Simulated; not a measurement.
Ca$_{2}$YOsC$_{6}$N$_{6}$, 64 atoms, a = 11.28 Å, b = 11.28 Å, c = 11.28 Å, α = 90.00°, β = 90.00°, γ = 90.00°.

Space group Fm-3m; a structure generated by program, which may or may not match a known phase; computed without spin polarisation.

The calculation used an electronic-structure code, DFT PBE, scalar-relativistic, plane waves, PAW.

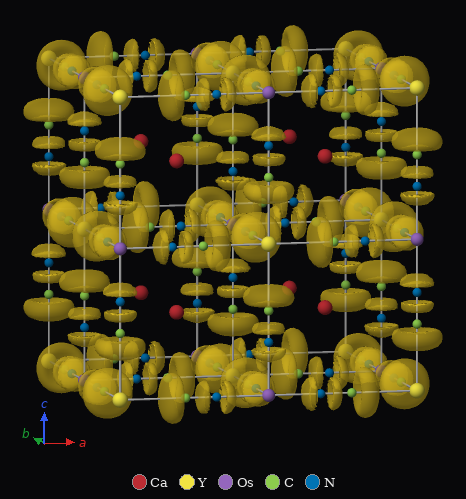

Ca$_{2}$YOsC$_{6}$N$_{6}$. Isosurface of the ELF at 0.8 (yellow), seen slightly off an axis. Core shells and regions of very low density are left out. Sticks mark near contacts.

In a PAW calculation such maps are meaningful between the atoms, not at the nuclei.

What do the ELF domains correspond to?

The surface consists of 24 regions between bonded C–N atoms, 24 lobes of the valence shell of C pointing towards Y and 24 lobes of the valence shell of N pointing towards Os (polar bonds), counted in one cell of 64 atoms. Any copies at cell faces, edges or corners count once.

Values along some short contacts:
C–N (1.18 Å): the ELF peaks at about 0.85 between the atoms. Os–N (1.98 Å): the ELF peaks at about 0.90 in the valence shell of N, 0.6 Å from its nucleus, and is about 0.20 at the midpoint.

The PBE cell relaxation behind this (16 atoms in its input) needed 1.9 min on one thread of Intel Xeon Platinum 8259CL (Skylake/Cascade Lake), with a peak memory of 0.82 GiB. The command was `dft run input.yaml --threads 1 --pin off --max-ram 2560MiB --backend cpu --events-out ev --progress --plain --runs-dir out`. The host was shared with other jobs. The program was a development build.
